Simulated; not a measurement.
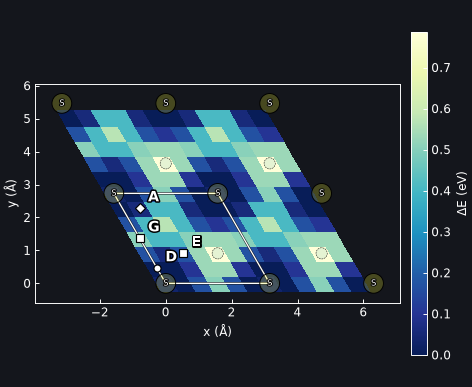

F on a two-dimensional sheet of MoS₂ of the 1H type (3 atoms of substrate and one adsorbate in a 1 × 1 cell). F is moved over the surface cell; relaxed at each place: the height of the adsorbate's atoms; substrate rigid; the origin of the map has the adsorbate above S2. Places are given modulo a cell vector. The map is drawn in real space over the plane of the surface. The grid has 6 × 6 points; 10 points were computed and 26 follow by symmetry. Energies: eV, counted from the lowest grid point. Energies and slopes of some neighbouring points disagree (a jump in structure or state, or too coarse a mesh). The magnetic moment jumps between some neighbouring points. With one adsorbate in each 1 × 1 cell, its nearest image is 3.2 Å away, so neighbouring adsorbates interact. All numbers below come from DFT PBE+D3(BJ), scalar-relativistic, plane waves, PAW. Settings: cutoff 420 eV, k-mesh 9×9×1, gaussian smearing 0.05 eV, spin-polarised.

The picture shows one coloured cell a grid point, labelled circles for the atoms of the top layer and small ones for the second layer, the outline of one cell of the 2 × 2 shown, lettered points.

**Rank the lettered points by energy, lowest first.**

D (0.000 eV), A (0.056 eV), E (0.168 eV), G (0.505 eV).

PAW datasets: the set soft_1.

Timing: the run behind this (4 atoms in its input) took 19 min of wall time on one thread of Arm Neoverse V2. Command: `dft run input.yaml --threads 1 --pin off --max-ram 3072MiB --backend cpu --events-out ev --progress --plain --runs-dir out`. The host was shared with other jobs. The program was a development build.
